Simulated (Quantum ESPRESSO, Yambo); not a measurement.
# GeH (chair-type functionalised monolayer): Bethe-Salpeter spectra with Yambo, part 3 of 4

Aim: the absorption spectrum of GeH (chair-type functionalised monolayer) with electron-hole interaction, and what each part of the kernel does.

Quantum ESPRESSO 7.5 and Yambo 5.3.0; PBE and many-body steps on it, plane waves. Known limits of the many-body steps: not at the basis limit; no spin-orbit coupling; bindings not settled in the k mesh.

So far. Step 10 (Finite momentum (q 3)): The lowest state lies at 2.364 eV.

### Step 12. Negative scissors

Level of this step: Bethe-Salpeter equation on PBE with a scissors shift, plane waves, norm-conserving pseudopotentials (Yambo).

File bse9.in:

```
optics
bss
bse
em1s
dipoles
rim_cut
rim_w
RandQpts= 3000000
RandGvec= 100 RL
CUTGeo= "slab z"
RandGvecW= 9 RL
Chimod= "HARTREE"
BSKmod= "SEX"
BSEmod= "resonant"
BSSmod= "d"
BSENGexx= 30 Ry
BSENGBlk= 6 Ry
% BSEQptR
 1 | 1 |
%
% BSEBands
 22 | 24 |
%
% BEnRange
 0 | 5 | eV
%
% BDmRange
 0.1 | 0.1 | eV
%
BEnSteps= 101
% BLongDir
 1 | 0 | 0 |
%
% BndsRnXs
 1 | 76 |
%
NGsBlkXs= 6 Ry
% LongDrXs
 1 | 1 | 0 |
%
% KfnQP_E
 -3.0 | 1.0 | 1.0 |
%
WRbsWF
```

The run is started by

```console
$ OMP_NUM_THREADS=1 mpirun -n 4 yambo -F bse9.in -J bse9,bse2_W -C bse9 > bse9.log
```

Output:

```text
 Yambo, version 5.3.0

 [02] CORE Variables Setup
 =========================

  [... cell, symmetries and grids as in the set-up ...]

  [02.05] Energies & Occupations
  ==============================

  [X] === General ===
  [X] Electronic Temperature                        :  0.000000  0.000000 [eV K]
  [X] Bosonic    Temperature                        :  0.000000  0.000000 [eV K]
  [X] Finite Temperature mode                       : no
  [X] El. density                                   :  0.18850E+24 [cm-3]
  [X] Fermi Level                                   : -2.091276 [eV]

  [X] === Gaps and Widths ===
  [X] Conduction Band Min                           :  1.007750 [eV]
  [X] Valence Band Max                              :  0.000000 [eV]
  [X] Filled Bands                                  :  23
  [X] Empty Bands                                   :   24  137
  [X] Direct Gap                                    :  1.007750 [eV]
  [X] Direct Gap localized at k                     :  1
  [X] Indirect Gap                                  :  1.007750 [eV]
  [X] Indirect Gap between kpts                     :  1  1
  [X] Last valence band width                       :  3.002820 [eV]
  [X] 1st conduction band width                     :  3.376807 [eV]

 [03] Transferred momenta grid and indexing
 ==========================================

 IBZ Q-points                                      :   7
 BZ  Q-points                                      :   36

 K/Q-points units:
 rlu = crystal or reduced units; cc = cartesian coordinates; iku = interal k-units

 Q [1]          [rlu]:  0.000000  0.000000  0.000000
 Q [2]          [rlu]: -0.18861E-17  0.16667       0.0000
 Q [3]          [rlu]: -0.37721E-17  0.33333       0.0000
[...]

 [12] Game Over & Game summary
```

The run ended normally, though the input holds a fault or crude settings.

The fault put into this input: negative scissors.

### Step 13. Empty states on the mesh, 9×9×1 mesh, 52 bands

This step: Quantum ESPRESSO 7.5; DFT, PBE, plane waves, norm-conserving pseudopotentials.

File pw.in:

```
&control
  calculation = 'nscf'
  prefix = 'x'
  outdir = 'o'
  pseudo_dir = 'pseudo'
/
&system
  ibrav = 0
  nat = 4
  ntyp = 2
  ecutwfc = 116.0
  nbnd = 52
  force_symmorphic = .true.
/
&electrons
  conv_thr = 1e-9
  electron_maxstep = 80
  diago_full_acc = .true.
  diago_thr_init = 5e-6
/
ATOMIC_SPECIES
  Ge 72.63 Ge.upf
  H 1.008 H.upf
CELL_PARAMETERS angstrom
  4.0713161143 -0.0000000001 0.0000000000
  -2.0356580571 3.5258631818 0.0000000000
  0.0000000000 0.0000000000 17.0000000000
ATOMIC_POSITIONS crystal
  Ge 0.3333333333 0.6666666667 0.5216208594
  Ge 0.6666666667 0.3333333333 0.4783791406
  H 0.3333333333 0.6666666667 0.6128782316
  H 0.6666666667 0.3333333333 0.3871217684
K_POINTS automatic
  9 9 1 0 0 0
```

The run is started by

```console
$ OMP_NUM_THREADS=1 mpirun -n 4 pw.x -nk 4 -in pw.in > pw.out
```

Output:

```text
[banner, memory and clock lines left out]
Program PWSCF v.7.5 starts

     Atomic positions and unit cell read from directory:
     o/x.save/

     Message from routine setup:
     using ibrav=0 with symmetry is DISCOURAGED, use correct ibrav instead

     G-vector sticks info

     bravais-lattice index     =            0
     lattice parameter (alat)  =       7.6937  a.u.
     unit-cell volume          =    1646.8187 (a.u.)^3
     number of atoms/cell      =            4
     number of atomic types    =            2
     number of electrons       =        46.00
[...]
13.6398  13.6757  13.7735  14.1182

          k = 0.0000 0.2566 0.0000 ( 34735 PWs)   bands (ev):

  -165.0930-165.0917-112.2407-112.2397-112.2326-112.2315-112.1938-112.1934
[...]
6.8821   7.1106   7.8755   8.1214   8.8044   9.5282  10.0000  10.0004
    10.3388  10.7148  11.6610  11.9320  12.0293  12.0853  12.4591  12.5598
    12.9056  12.9811  13.0495  13.4219

          k = 0.0000 0.3849 0.0000 ( 34745 PWs)   bands (ev):

     [... further k-points ...]

     highest occupied, lowest unoccupied level (ev):    -2.0913   -1.0835

     XML data file, pseudopotentials, collected wavefunctions
```

The job ended after 42 s (4 MPI ranks; peak memory 1.2 GiB).

Numbers from this step:

```
gap                                                           : 1.008 eV
k of the valence top                                          : 0, 0, 0
k of the conduction bottom                                    : 0, 0, 0
least direct gap                                              : 1.008 eV
k points computed                                             : 12
lowest point of the top converged band, above the valence top : 15.27 eV
```

On this mesh the gap is 1.008 eV.

### Step 14. Conversion and set-up

This step: Yambo 5.3.0; conversion and set-up on PBE, plane waves, norm-conserving pseudopotentials.

The run is started by

```console
$ (cd o/x.save; p2y > p2y.log; mv SAVE ../..); yambo > setup.log
```

Output:

```text
 Yambo, version 5.3.0

 [02] CORE Variables Setup
 =========================

  [02.01] Unit cells
  ==================

  Cell kind             :  HCP
  Atoms in the cell     :  Ge  H
  number of Ge atoms    :  2
  number of H  atoms    :  2

  List of atomic masses
  Mass of Ge    :  72.63000
  Mass of H     :  1.008000

  List of atomic coordinates    : [cc]
  Ge1       : -0.32169E-09   4.4419       16.757      order 1
  Ge2       :   3.84684   2.22097  15.36809  order 2
  H1       : -0.32169E-09   4.4419       19.689      order 3
[...]
K/Q-points units:
 rlu = crystal or reduced units; cc = cartesian coordinates; iku = interal k-units

 Q [ 1]         [rlu]:  0.000000  0.000000  0.000000
 Q [ 2]         [rlu]: -0.12574E-17  0.11111       0.0000
 Q [ 3]         [rlu]: -0.25148E-17  0.22222       0.0000
[...]
Q [ 8]         [rlu]:  0.111111  0.333333  0.000000
 Q [ 9]         [rlu]:  0.111111  0.444444  0.000000
 Q [10]         [rlu]:  0.222222  0.222222  0.000000
 Q [11]         [rlu]:  0.222222  0.333333  0.000000
 Q [12]         [rlu]:  0.333333  0.333333  0.000000

  [03.01] X indexes
  =================

   [03.01.01] Sigma indexes
   ========================

 [06] Game Over & Game summary
```

### Step 15. k mesh (9×9×1)

This step: Bethe-Salpeter equation on PBE with a scissors shift, plane waves, norm-conserving pseudopotentials.

File bse10.in:

```
optics
bss
bse
em1s
dipoles
rim_cut
rim_w
RandQpts= 3000000
RandGvec= 100 RL
CUTGeo= "slab z"
RandGvecW= 9 RL
Chimod= "HARTREE"
BSKmod= "SEX"
BSEmod= "resonant"
BSSmod= "d"
BSENGexx= 30 Ry
BSENGBlk= 4 Ry
% BSEQptR
 1 | 1 |
%
% BSEBands
 21 | 28 |
%
% BEnRange
 0 | 6 | eV
%
% BDmRange
 0.1 | 0.1 | eV
%
BEnSteps= 121
% BLongDir
 1 | 0 | 0 |
%
% BndsRnXs
 1 | 52 |
%
NGsBlkXs= 4 Ry
% LongDrXs
 1 | 1 | 0 |
%
% KfnQP_E
 1.132 | 1.0 | 1.0 |
%
WRbsWF
```

The run is started by

```console
$ OMP_NUM_THREADS=1 mpirun -n 4 yambo -F bse10.in -J bse10 -C bse10 > bse10.log
```

Output:

```text
 Yambo, version 5.3.0

 [02] CORE Variables Setup
 =========================

  [... cell, symmetries and grids as in the set-up ...]

  [02.05] Energies & Occupations
  ==============================

  [X] === General ===
  [X] Electronic Temperature                        :  0.000000  0.000000 [eV K]
  [X] Bosonic    Temperature                        :  0.000000  0.000000 [eV K]
  [X] Finite Temperature mode                       : no
  [X] El. density                                   :  0.18850E+24 [cm-3]
[...]
< -Wc [G = 5,G`=0] > 0.379620E-4  0.00000 * < -Wc [G = 6,G`=0] >-0.949950E-5  0.00000
     < -Wc [G = 7,G`=0] >-0.949608E-5  0.00000 * < -Wc [G = 8,G`=0] >-0.175067E-6  0.00000
     < -Wc [G = 9,G`=0] >-0.175249E-6  0.00000

    [09.01.05.04] Screened interaction header I/O
    =============================================

    [09.01.05.05] Main kernel loop
    ==============================

    [09.01.05.06] Wave-Function Phases
    ==================================

    [BSE] WF phases found       :  85.76389 [o/o]

   [09.01.06] BSE solver(s) @q1
   ============================

   [09.01.07] Diago Solver @q1
   ===========================

 [12] Game Over & Game summary
```

This step gave:

| Quantity | Value |
| --- | --- |
| transitions in the window | 1215 |
| direct gap of the transition levels | 2.140 eV |
| lowest state | 1.409 eV |
| first strong exciton (over a fiftieth of the strongest listed) | 1.409 eV |
| binding of the lowest state below the direct gap | 0.7308 eV |

The lowest state lies at 1.409 eV, 0.731 eV under the direct gap.

The Im polarisability of the sheet has structure finer than the step of the table below, so its rows give means over 0.25 eV, whole bins alone (the curve runs from 0 to 6 eV). Peaks (eV: height): BSE 1.400: 42.5, 2.700: 27.7, 3.400: 37.8; no electron-hole interaction 2.150: 33.3, 3.500: 18.5, 4.450: 21.7, 5.800: 10.3.

Sheet polarisability (bohr); field along x; broadening 0.1 eV; transition window only. Limits: finite bands, cutoff and mesh; no spin-orbit coupling; exciton not shown settled in the k mesh. Table of Im polarisability of the sheet by photon energy; means over each step:

```tsv
photon energy (eV)	BSE	no electron-hole interaction
0.25	0.418	0.149
0.50	0.639	0.187
0.75	1.14	0.245
1.00	2.85	0.342
1.25	16.0	0.524
1.50	24.7	0.950
1.75	4.36	2.45
2.00	2.04	14.5
2.25	2.34	17.6
2.50	8.04	3.06
2.75	18.8	1.44
3.00	6.04	1.45
3.25	17.3	3.69
3.50	21.5	13.2
3.75	6.48	4.46
4.00	3.05	4.93
4.25	3.19	16.4
4.50	4.62	19.3
4.75	5.05	7.96
5.00	2.99	4.81
5.25	2.29	4.78
5.50	1.56	7.18
5.75	1.60	9.12
```

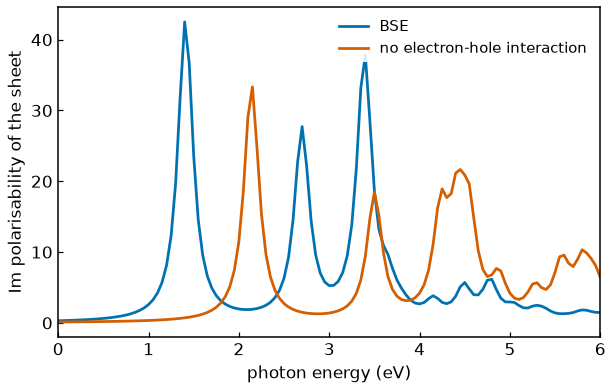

Im polarisability of the sheet, plotted against photon energy.

### Step 16. Empty states on the mesh, 15×15×1 mesh, 52 bands

This step: Quantum ESPRESSO 7.5; DFT, PBE, plane waves, norm-conserving pseudopotentials.

Changes to pw.in since step 13:

```diff
@@ -33,2 +33,2 @@
 K_POINTS automatic
-  9 9 1 0 0 0
+  15 15 1 0 0 0
```

The run is started by

```console
$ OMP_NUM_THREADS=1 mpirun -n 4 pw.x -nk 4 -in pw.in > pw.out
```

Output:

```text
[banner, memory and clock lines left out]
Program PWSCF v.7.5 starts

     Atomic positions and unit cell read from directory:
     o/x.save/

     Message from routine setup:
     using ibrav=0 with symmetry is DISCOURAGED, use correct ibrav instead

     G-vector sticks info

     bravais-lattice index     =            0
     lattice parameter (alat)  =       7.6937  a.u.
     unit-cell volume          =    1646.8187 (a.u.)^3
     number of atoms/cell      =            4
     number of atomic types    =            2
     number of electrons       =        46.00
[...]
13.7519  13.8634  14.0630  14.1978

          k = 0.0000 0.1540 0.0000 ( 34715 PWs)   bands (ev):

  -165.0931-165.0916-112.2406-112.2402-112.2320-112.2316-112.1938-112.1934
[...]
6.5480   7.3235   7.6657   7.9993   9.1670   9.8056  10.1647  10.4355
    10.6069  11.5846  11.8665  11.9442  12.3579  12.4448  12.9959  13.1336
    13.3826  13.4687  13.5890  13.9199

          k = 0.0000 0.2309 0.0000 ( 34721 PWs)   bands (ev):

     [... further k-points ...]

     highest occupied, lowest unoccupied level (ev):    -2.0913   -1.0835

     XML data file, pseudopotentials, collected wavefunctions
```

It took 95 s on 4 MPI ranks; peak memory 1.2 GiB.

This step gave:

```
gap                                                           : 1.008 eV
k of the valence top                                          : 0, 0, 0
k of the conduction bottom                                    : 0, 0, 0
least direct gap                                              : 1.008 eV
k points computed                                             : 27
lowest point of the top converged band, above the valence top : 15.13 eV
```

On this mesh the gap is 1.008 eV.

### Step 17. Conversion and set-up

This step: Yambo 5.3.0; conversion and set-up on PBE, plane waves, norm-conserving pseudopotentials.

The run is started by

```console
$ (cd o/x.save; p2y > p2y.log; mv SAVE ../..); yambo > setup.log
```

Output:

```text
 Yambo, version 5.3.0

 [02] CORE Variables Setup
 =========================

  [02.01] Unit cells
  ==================

  Cell kind             :  HCP
  Atoms in the cell     :  Ge  H
  number of Ge atoms    :  2
  number of H  atoms    :  2

  List of atomic masses
  Mass of Ge    :  72.63000
  Mass of H     :  1.008000

  List of atomic coordinates    : [cc]
  Ge1       : -0.32169E-09   4.4419       16.757      order 1
  Ge2       :   3.84684   2.22097  15.36809  order 2
  H1       : -0.32169E-09   4.4419       19.689      order 3
[...]
rlu = crystal or reduced units; cc = cartesian coordinates; iku = interal k-units

 Q [ 1]         [rlu]:  0.000000  0.000000  0.000000
 Q [ 2]         [rlu]: -0.75443E-18  0.66667E-01   0.0000
 Q [ 3]         [rlu]: -0.15089E-17  0.13333       0.0000
[...]
Q [ 8]         [rlu]: -0.52810E-17  0.46667       0.0000
 Q [ 9]         [rlu]:  0.066667  0.066667  0.000000
 Q [10]         [rlu]:  0.066667  0.133333  0.000000
     [... 15 further rows ...]
 Q [26]         [rlu]:  0.266667  0.333333  0.000000
 Q [27]         [rlu]:  0.333333  0.333333  0.000000

  [03.01] X indexes
  =================

   [03.01.01] Sigma indexes
   ========================

 [06] Game Over & Game summary
```

(Continued in part 4 of 4.)

[Paths, hosts, dates, memory and timing lines, banners, echoed tables and standing remarks are left out of the program output.]

[Logs are printed without paths, hosts, clocks, repeated set-up lines and the standing remarks that a program may print on its own settings, such as how far it seeks lower states.]

[Runs of the session that timed out or met a known fault of the program may be left out.]

[Hosts, paths, dates, database ids (printed as entryN), source tags and the programs' standing remarks are cut or masked in the printed files.]
